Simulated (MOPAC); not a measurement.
# WH2O3F2 (SMILES [O]=[W]([OH])([OH])([F])[F]): PM6-D3

Aim: a structure relaxation of WH2O3F2. 

The results are computed with MOPAC 23.2.5.

2 further runs of the same task are left out: 2 set aside as unsound or not needed.

**1. The molecule**

The species is WH2O3F2 (8 atoms), meant as a singlet with charge 0. As SMILES, `[O]=[W]([OH])([OH])([F])[F]`. All atoms were displaced at random from a relaxed shape. The run starts from this shape.

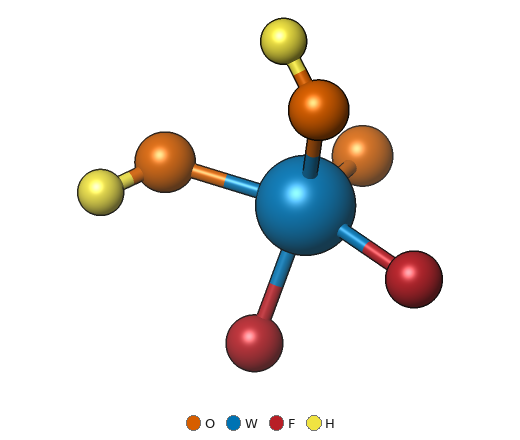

Viewed from a chosen angle; oxygen orange, tungsten blue, fluorine red, hydrogen yellow.

**2. A geometry optimisation at PM6-D3**

Contents of input.mop:

```
PM6-D3 CYCLES=300 GNORM=0.01 PRECISE DISP SINGLET MULLIK THREADS=1 AUX(PRECISION=6)
PM6-D3 optimise
[O]=[W]([OH])([OH])([F])[F]
O     -1.394814    -0.405623     1.300335
W     -0.337817     0.278011     0.205633
O      1.423000     0.111474     0.819725
O     -0.104064    -1.178610    -0.962402
F     -1.297831     1.063898    -1.222705
F     -0.192707     2.048776     0.763375
H      1.856027    -0.759525     0.908938
H      0.170632    -1.167735    -1.891367
```

Command:

```console
mopac input.mop
```

input.out:

```text
MOPAC v23.2.5
PM6-D3 CALCULATION RESULTS
[...]
 *  GNORM      - EXIT WHEN GRADIENT NORM DROPS BELOW 0.010
[...]
           Empirical Formula: H2 O3 W F2  =     8 atoms
      MOLECULAR POINT GROUP   :   C1
[...]
 CYCLE:     1 TIME:   0.008 TIME LEFT:  2.00D  GRAD.:   138.802 HEAT: -271.5029
[...]
 CYCLE:    40 TIME:   0.008 TIME LEFT:  2.00D  GRAD.:     0.007 HEAT: -300.3112
[...]
     SCF FIELD WAS ACHIEVED
[...]
                              SUM =       -300.31123 KCAL/MOL = FINAL HEAT OF FORMATION
          TOTAL ENERGY            =      -2017.36612 EV
          ELECTRONIC ENERGY       =      -5406.96342 EV
          CORE-CORE REPULSION     =       3389.59730 EV
          COSMO AREA              =        119.48 SQUARE ANGSTROMS
          COSMO VOLUME            =        108.13 CUBIC ANGSTROMS
          GRADIENT NORM           =          0.00686          =       0.00242 PER ATOM
          IONIZATION POTENTIAL    =         10.898000 EV
          HOMO LUMO ENERGIES (EV) =        -10.898  0.375
          NO. OF FILLED LEVELS    =         20
          MOLECULAR WEIGHT        =        271.8608         POINT GROUP:  Cs
[...]
                             CARTESIAN COORDINATES
   1    O       -1.526843764    -0.419572808     1.362580690
   2    W       -0.365408398     0.217371942     0.220844079
   3    O        1.408083429     0.037279135     0.853708825
   4    O       -0.040715176    -0.993955253    -1.195311918
   5    F       -1.306334098     1.137803067    -1.104579740
   6    F       -0.074276364     2.014715725     0.638107422
   7    H        2.218467105    -0.056326840     1.236774846
   8    H        0.036647535    -1.609456264    -1.849069296
           Empirical Formula: H2 O3 W F2  =     8 atoms
      MOLECULAR POINT GROUP   :   Cs
[...]
              NET ATOMIC CHARGES AND DIPOLE CONTRIBUTIONS
  ATOM NO.   TYPE          CHARGE      No. of ELECS.   s-Pop       p-Pop       d-Pop
    1          O          -0.189680        6.1897     1.68872     4.50096
    2          W           0.924459        5.0755     0.87761     1.27626     2.92167
    3          O          -0.388426        6.3884     1.52639     4.86203
    4          O          -0.388427        6.3884     1.52639     4.86203
    5          F          -0.294865        7.2949     1.90696     5.38791
    6          F          -0.294882        7.2949     1.90696     5.38792
    7          H           0.315911        0.6841     0.68409
    8          H           0.315910        0.6841     0.68409
 DIPOLE           X         Y         Z       TOTAL
 POINT-CHG.     2.595    -3.860     0.108     4.653
 HYBRID         0.897     0.769    -1.021     1.561
 SUM            3.491    -3.091    -0.913     4.752
[...]
 * JOB ENDED NORMALLY *
[...]
```

Run time: 0.1 s. Hardware: 1 thread of Intel Xeon 6975P-C (Granite Rapids), shared host.

Step by step:

| step | energy from the first frame kept (eV) | largest force (eV/Å) |
| --- | --- | --- |
| 0 | 0.0000 | 4.0650 |
| 2 | -0.4161 | 2.8767 |
| 4 | -0.7177 | 1.3238 |
| 6 | -0.9779 | 0.7559 |
| 8 | -1.1506 | 0.5362 |
| 10 | -1.1912 | 0.3729 |
| 12 | -1.2175 | 0.4144 |
| 14 | -1.2381 | 0.2342 |
| 16 | -1.2435 | 0.0802 |
| 18 | -1.2458 | 0.0424 |
| 20 | -1.2465 | 0.0404 |
| 22 | -1.2474 | 0.0530 |
| 24 | -1.2479 | 0.0350 |
| 26 | -1.2486 | 0.0320 |
| 28 | -1.2491 | 0.0161 |
| 30 | -1.2492 | 0.0074 |
| 32 | -1.2492 | 0.0029 |
| 34 | -1.2492 | 0.0014 |
| 36 | -1.2492 | 0.0011 |
| 38 | -1.2492 | 0.0003 |
| 39 | -1.2492 | 0.0002 |

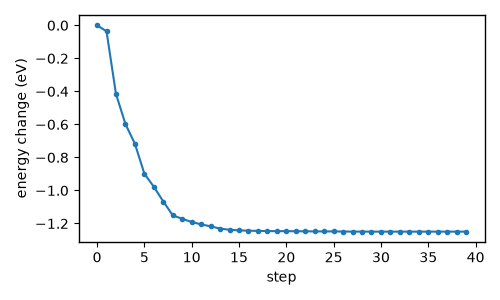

Energy along the run.

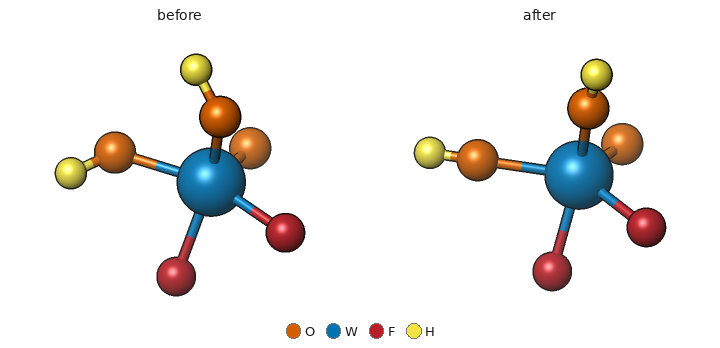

Before and after, at one scale.

After the run. Bond lengths: O1–W2 1.749 Å, W2–O3 1.892 Å, W2–O4 1.892 Å, W2–F5 1.868 Å, W2–F6 1.868 Å, O3–H7 0.901 Å, O4–H8 0.901 Å. Some angles: O1–W2–O3 111.7°, O1–W2–O4 111.7°, O1–W2–F5 107.9°, O1–W2–F6 107.9°, O3–W2–O4 91.6°, O3–W2–F5 139.2°, O3–W2–F6 82.6°, O4–W2–F5 82.6°, O4–W2–F6 139.2°, F5–W2–F6 76.3°.

**3. Summary of results**

At PM6-D3:

| quantity | value |
| --- | --- |
| total energy at the end | -74.13684 Eh |
| dipole moment | 4.75 D |
| HOMO energy | -10.90 eV |
| LUMO energy | 0.38 eV |
| HOMO–LUMO gap | 11.27 eV |
| dispersion energy | -6.78 kJ/mol |
| heat of formation | -300.3 kcal/mol |

What this shows: At the final geometry: Bond lengths: O1–W2 1.749 Å, W2–O3 1.892 Å, W2–O4 1.892 Å, W2–F5 1.868 Å, W2–F6 1.868 Å, O3–H7 0.901 Å, O4–H8 0.901 Å. Some angles: O1–W2–O3 111.7°, O1–W2–O4 111.7°, O1–W2–F5 107.9°, O1–W2–F6 107.9°, O3–W2–O4 91.6°, O3–W2–F5 139.2°, O3–W2–F6 82.6°, O4–W2–F5 82.6°, O4–W2–F6 139.2°, F5–W2–F6 76.3°. The optimisation took 39 steps and changed the energy by -1.249 eV.
